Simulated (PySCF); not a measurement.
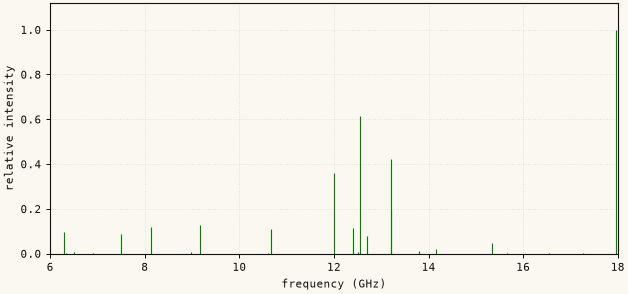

Simulated rotational absorption lines between 6 and 18 GHz at 2 K: rigid rotor with the equilibrium constants and dipole of one optimised conformer (PBE0-D3(BJ)/def2-SVP, PySCF), commonest isotopes; no centrifugal distortion, hyperfine structure, internal rotation or nuclear-spin weights; lines within 1 MHz of each other are summed.

Which molecule gives this spectrum?
A. C₄H₇N (gauche n-propyl isocyanide), SMILES [C-]#[N+]CCC
B. C₂H₃Cl₃O (CCl3CH2OH (TCE)), SMILES OCC(Cl)(Cl)Cl
C. C₄H₈F₂ ((CH3)2CHCHF2), SMILES CC(C)C(F)F

Answer. Option A. Rotational constants A, B, C = 10.35, 3.450, 2.848 GHz, |μa|, |μb|, |μc| = 3.15, 2.23, 0.47 D.

Caveats: coarse grid, loose stop and no frequency check, small forces are noise and the end may be a saddle.

Run times: 3 timed runs behind this (PBE0-D3(BJ)/def2-SVP geometry optimisation; inputs of 9 to 14 atoms) needed 47 to 66 s of wall time each, on one thread of Arm Neoverse N1. The hosts were shared with other jobs.
